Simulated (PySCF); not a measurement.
# Si₄N₃H₁₂: geometry relaxation

System: Si₄N₃H₁₂, multiplicity 2.
Method: PBE0-D3(BJ)/def2-SVP geometry optimisation, gas phase (PySCF 2.14.0).

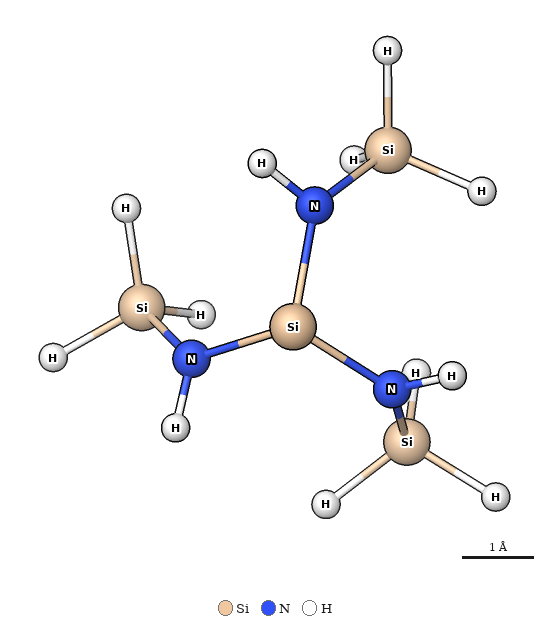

*The starting structure (ball-and-stick view, seen at a tilt).*

The input:
```
{"job": {"xc": "PBE0", "basis": "def2-SVP", "d3": "d3bj", "grid": 2, "kind": "geom", "shake": 0.01}, "charge": 0, "multiplicity": 2}
Si    -0.412771    -0.602953    -1.342009
N     -0.021312     1.092119    -1.561947
Si    -0.274336     2.409982    -0.469221
N      0.977415    -1.464245    -0.771146
Si     2.302846    -0.884815     0.114166
N     -1.755104    -0.719396    -0.224476
Si    -1.673358    -1.046186     1.477896
H      0.705600     1.253418    -2.267220
H     -1.672559     2.425061    -0.072967
H      0.571459     2.318000     0.759198
H      0.092666     3.607419    -1.216004
H      0.786757    -2.456875    -0.689472
H      1.938506    -0.425982     1.474576
H      3.219595    -2.005342     0.186618
H      2.867638     0.228195    -0.632818
H     -2.603208    -0.278363    -0.535485
H     -1.086184     0.062205     2.252956
H     -3.086312    -1.241608     1.884396
H     -0.898262    -2.272821     1.661164
```

The first line tells a small driver script what to run in PySCF; the rest is the geometry in Å.

Launch command:
```bash
OMP_NUM_THREADS=1 python <driver script> task.json out
```

The program's output:
```
step   0  E = -1328.36290284  max force = 0.029279
step   1  E = -1328.37136934  max force = 0.007143
step   2  E = -1328.37255145  max force = 0.002779
step   3  E = -1328.37316846  max force = 0.002455
step   4  E = -1328.37378956  max force = 0.003104
step   5  E = -1328.37418232  max force = 0.002736
step   6  E = -1328.37488288  max force = 0.002748
step   7  E = -1328.37558469  max force = 0.003645
step   8  E = -1328.37602518  max force = 0.002400
step   9  E = -1328.37610458  max force = 0.000577
step  10  E = -1328.37611859  max force = 0.000507
step  11  E = -1328.37612026  max force = 0.000183
optimisation converged
```

Trajectory as extended XYZ (Å, eV, eV/Å), 6 of the 12 frames kept, from step=0 to step=11:
```
19
Properties=species:S:1:pos:R:3:forces:R:3 step=0 energy=-36146.59572
Si   -0.4128   -0.6029   -1.3420   -0.5458   0.4202  -0.5655
N    -0.0213    1.0921   -1.5619    0.5491  -0.7564  -0.3826
Si   -0.2743    2.4100   -0.4692    0.4505  -0.3888   0.1433
N     0.9774   -1.4643   -0.7712   -1.5056  -0.5234  -0.4057
Si    2.3028   -0.8848    0.1142    0.2628   0.3925   0.4945
N    -1.7551   -0.7194   -0.2245    0.9137   0.0496  -0.2023
Si   -1.6734   -1.0462    1.4779   -0.5143   0.0614  -0.3495
H     0.7056    1.2534   -2.2672   -0.2890  -0.0047   0.1791
H    -1.6726    2.4251   -0.0730   -0.7342   0.1282   0.2746
H     0.5715    2.3180    0.7592    0.0086   0.0660   0.1212
H     0.0927    3.6074   -1.2160    0.1106   0.6912  -0.2136
H     0.7868   -2.4569   -0.6895    0.1237  -0.2354  -0.0342
H     1.9385   -0.4260    1.4746    0.0441   0.1253   0.3385
H     3.2196   -2.0053    0.1866    0.7345  -0.5480   0.1997
H     2.8676    0.2282   -0.6328    0.4574   0.6230  -0.2349
H    -2.6032   -0.2784   -0.5355   -0.4808   0.1808  -0.2332
H    -1.0862    0.0622    2.2530    0.2152   0.2347   0.3198
H    -3.0863   -1.2416    1.8844   -0.1402  -0.0678   0.2895
H    -0.8983   -2.2728    1.6612    0.3397  -0.4484   0.2614
19
Properties=species:S:1:pos:R:3:forces:R:3 step=2 energy=-36146.85828
Si   -0.4085   -0.5357   -1.3697    0.0073  -0.0160  -0.0057
N     0.1508    1.1038   -1.5698    0.0282  -0.0238   0.0484
Si   -0.2272    2.5178   -0.6114   -0.0088  -0.0194   0.0252
N     0.8827   -1.4860   -0.6763   -0.1429   0.0324  -0.0209
Si    2.3714   -0.9456    0.0578    0.0676   0.0722   0.0694
N    -1.7466   -0.5386   -0.2501    0.0804   0.0590  -0.0280
Si   -1.7271   -1.0373    1.4253    0.0092   0.0100   0.0515
H     0.8235    1.2609   -2.3158   -0.0014  -0.0171  -0.0233
H    -1.6911    2.6187   -0.3384   -0.0211  -0.0232  -0.0073
H     0.4855    2.5287    0.7049   -0.0229   0.0020   0.0107
H     0.1961    3.7229   -1.3878    0.0249  -0.0211  -0.0028
H     0.7280   -2.4904   -0.6452   -0.0050  -0.0157  -0.0212
H     2.1691   -0.3878    1.4332    0.0040   0.0172  -0.0178
H     3.2890   -2.1212    0.1629   -0.0325  -0.0122  -0.0033
H     3.0373    0.1084   -0.7630   -0.0155   0.0049  -0.0328
H    -2.6238   -0.1422   -0.5793    0.0304  -0.0298  -0.0155
H    -1.0689   -0.0336    2.3208    0.0154  -0.0177  -0.0002
H    -3.1450   -1.2009    1.8670   -0.0102   0.0147  -0.0032
H    -1.0137   -2.3364    1.6014   -0.0072  -0.0165  -0.0233
19
Properties=species:S:1:pos:R:3:forces:R:3 step=4 energy=-36146.89197
Si   -0.3899   -0.5420   -1.3399    0.0102   0.0161  -0.0272
N     0.2260    1.0767   -1.5080    0.1219   0.0521   0.0060
Si   -0.2957    2.4736   -0.5912    0.0084  -0.0703  -0.0494
N     0.8673   -1.4893   -0.6007    0.0641  -0.0204   0.1596
Si    2.4065   -0.8758   -0.0246   -0.1378  -0.0761  -0.0960
N    -1.7175   -0.4634   -0.2196   -0.0174   0.0532   0.1265
Si   -1.7285   -1.0817    1.4188   -0.0258   0.0039  -0.1048
H     0.9750    1.2263   -2.1794   -0.0647   0.0506  -0.0319
H    -1.7853    2.5860   -0.5994   -0.0064   0.0586  -0.0042
H     0.1519    2.4482    0.8359   -0.0119  -0.0194   0.0012
H     0.2945    3.6744   -1.2545   -0.0053   0.0249   0.0122
H     0.6914   -2.4808   -0.4620    0.0639  -0.0183  -0.0567
H     2.2925   -0.0596    1.2224   -0.0136   0.0185   0.0011
H     3.2679   -2.0640    0.2553    0.0188   0.0164   0.0175
H     3.0585   -0.0302   -1.0689    0.0575  -0.0096   0.0113
H    -2.5556    0.0230   -0.5231   -0.0806  -0.0515  -0.0193
H    -0.8854   -0.2842    2.3613    0.0270  -0.0026  -0.0065
H    -3.1449   -1.0373    1.8916    0.0030   0.0011   0.0232
H    -1.2473   -2.4947    1.4525   -0.0111  -0.0270   0.0373
19
Properties=species:S:1:pos:R:3:forces:R:3 step=7 energy=-36146.94082
Si   -0.4003   -0.5337   -1.3617   -0.0089   0.0410   0.0945
N     0.2442    1.0838   -1.5193   -0.0524  -0.1553   0.0742
Si   -0.3383    2.4419   -0.5840   -0.0531   0.1370   0.0907
N     0.8391   -1.4820   -0.5778   -0.1095   0.0075  -0.0481
Si    2.3529   -0.8160   -0.0187    0.1875   0.1180   0.0962
N    -1.7173   -0.4371   -0.2153    0.0413   0.0931  -0.1545
Si   -1.6348   -1.1245    1.3906    0.0605  -0.0656   0.1501
H     0.9401    1.2852   -2.2303   -0.0229  -0.0255  -0.0743
H    -1.7910    2.7338   -0.8054    0.0247  -0.0404  -0.0230
H    -0.1363    2.2463    0.8830    0.0042  -0.0093  -0.0061
H     0.4338    3.6447   -1.0246    0.0215  -0.0347  -0.0092
H     0.7317   -2.4891   -0.4973   -0.0211  -0.0004  -0.0761
H     2.1556    0.2179    1.0427   -0.0001  -0.0102  -0.0192
H     3.1481   -1.9466    0.5494   -0.0249  -0.0256   0.0067
H     3.1688   -0.1944   -1.1107   -0.0457  -0.0204  -0.0099
H    -2.6092   -0.0414   -0.5031    0.0505  -0.0710  -0.0158
H    -0.5613   -0.4943    2.2183   -0.0229  -0.0001  -0.0132
H    -2.9578   -0.8860    2.0453   -0.0014   0.0230  -0.0314
H    -1.3864   -2.6029    1.3856   -0.0271   0.0389  -0.0313
19
Properties=species:S:1:pos:R:3:forces:R:3 step=9 energy=-36146.95496
Si   -0.3967   -0.5396   -1.3568    0.0034  -0.0150  -0.0109
N     0.2173    1.0829   -1.5166    0.0203   0.0285   0.0123
Si   -0.3385    2.4434   -0.5620   -0.0121  -0.0020  -0.0179
N     0.8623   -1.4735   -0.5924   -0.0202   0.0005   0.0097
Si    2.3696   -0.8004   -0.0076    0.0297   0.0086  -0.0032
N    -1.7140   -0.4617   -0.2179    0.0052   0.0043   0.0127
Si   -1.6366   -1.1172    1.4049   -0.0123  -0.0128   0.0087
H     0.8436    1.2980   -2.2872   -0.0014  -0.0134  -0.0036
H    -1.7779    2.7780   -0.7985   -0.0030  -0.0054   0.0032
H    -0.1526    2.2054    0.8994   -0.0005  -0.0006   0.0030
H     0.4813    3.6218   -0.9800    0.0038  -0.0044   0.0062
H     0.7929   -2.4872   -0.5969   -0.0111   0.0002  -0.0078
H     2.1423    0.2577    1.0203   -0.0041   0.0004  -0.0008
H     3.1330   -1.9294    0.6075   -0.0073   0.0033   0.0017
H     3.2139   -0.2137   -1.0954   -0.0062   0.0020  -0.0030
H    -2.6264   -0.1504   -0.5385    0.0091   0.0018  -0.0103
H    -0.5388   -0.4948    2.2017    0.0010   0.0024  -0.0006
H    -2.9501   -0.8126    2.0508    0.0045   0.0030   0.0030
H    -1.4432   -2.6011    1.4316    0.0014  -0.0015  -0.0026
19
Properties=species:S:1:pos:R:3:forces:R:3 step=11 energy=-36146.95539
Si   -0.3916   -0.5403   -1.3525   -0.0025  -0.0083  -0.0047
N     0.2271    1.0813   -1.5112    0.0064   0.0049   0.0094
Si   -0.3433    2.4388   -0.5614   -0.0012  -0.0036  -0.0044
N     0.8642   -1.4752   -0.5861    0.0028   0.0020   0.0090
Si    2.3754   -0.7962   -0.0154   -0.0029  -0.0014  -0.0050
N    -1.7088   -0.4568   -0.2138   -0.0054   0.0037   0.0081
Si   -1.6426   -1.1178    1.4079    0.0029   0.0001  -0.0083
H     0.8545    1.2948   -2.2813   -0.0025  -0.0012  -0.0022
H    -1.7814    2.7684   -0.8130   -0.0005   0.0008   0.0006
H    -0.1735    2.1978    0.9017    0.0005   0.0011  -0.0001
H     0.4795    3.6197   -0.9654   -0.0006   0.0009   0.0001
H     0.7934   -2.4887   -0.5907    0.0007   0.0005  -0.0022
H     2.1507    0.2723    1.0021    0.0003  -0.0006   0.0013
H     3.1403   -1.9186    0.6088    0.0011   0.0002   0.0002
H     3.2123   -0.2204   -1.1146    0.0013   0.0004   0.0009
H    -2.6182   -0.1415   -0.5389   -0.0020   0.0005  -0.0032
H    -0.5385   -0.5094    2.2068    0.0005   0.0000   0.0001
H    -2.9524   -0.7989    2.0540    0.0005  -0.0001  -0.0002
H    -1.4657   -2.6039    1.4294    0.0007   0.0000   0.0005
```

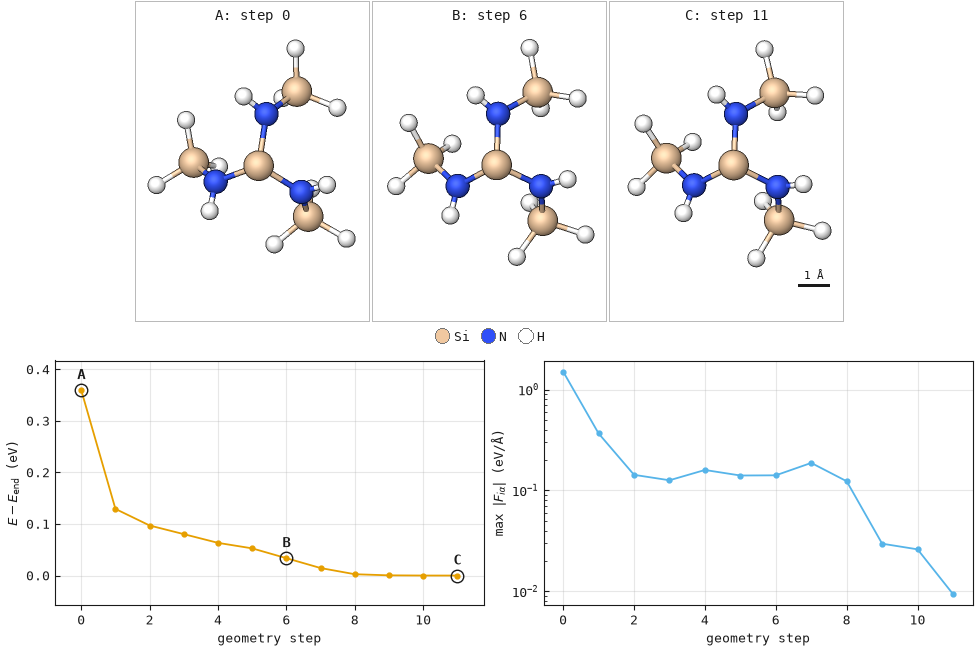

*Frames of the relaxation (ball-and-stick view, seen at a tilt) above the curves, on which the letters mark them (steps are counted from 0).*

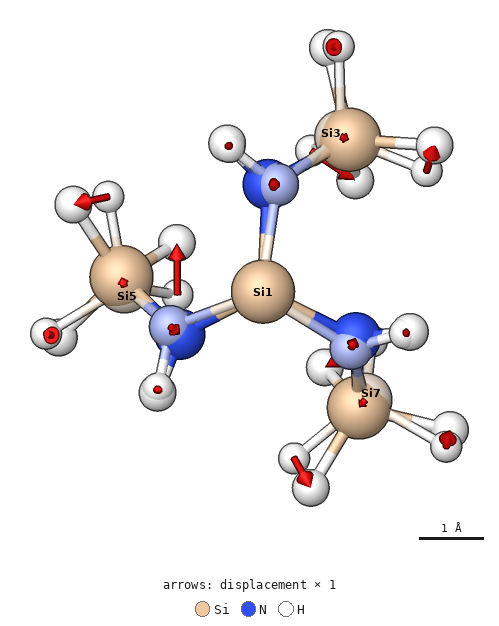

*Start (faint) and end (solid) with the displacements as red arrows, at true length (ball-and-stick view, seen at a tilt). The two geometries are laid on each other by the best rigid fit.*

The largest moves after the best rigid fit, 0.85 Å, are those of H10 and H17. By element the largest moves are H 0.85 Å, N 0.24 Å, Si 0.16 Å. Distances before and after: N4–Si5 1.696 → 1.752 Å, Si5–H14 1.450 → 1.495 Å, Si3–H9 1.453 → 1.497 Å, Si3–H11 1.458 → 1.495 Å. Among the angles that change: Si1–N4–H12 111.2° → 118.9°, N4–Si5–H15 107.3° → 113.1°, Si1–N2–H8 113.4° → 118.9°. Over 11 geometry steps the energy falls by 0.360 eV. The largest force component goes from 1.5 to 0.0094 eV/Å. (Atoms are counted from 1 in the order of the input.)

Results in brief:

| quantity | value |
| --- | --- |
| outcome | converged |
| total energy | −1328.376120 hartree |
| ⟨S²⟩ | 0.752 |
| dipole moment | 1.36 D |
| point group | C3 |
| hardware | 1 CPU thread, shared host |
| wall time | 6.4 min |
| peak memory | 1.1 GiB |

Hardware: one thread of AMD EPYC 7R43. The machine was shared with other jobs.
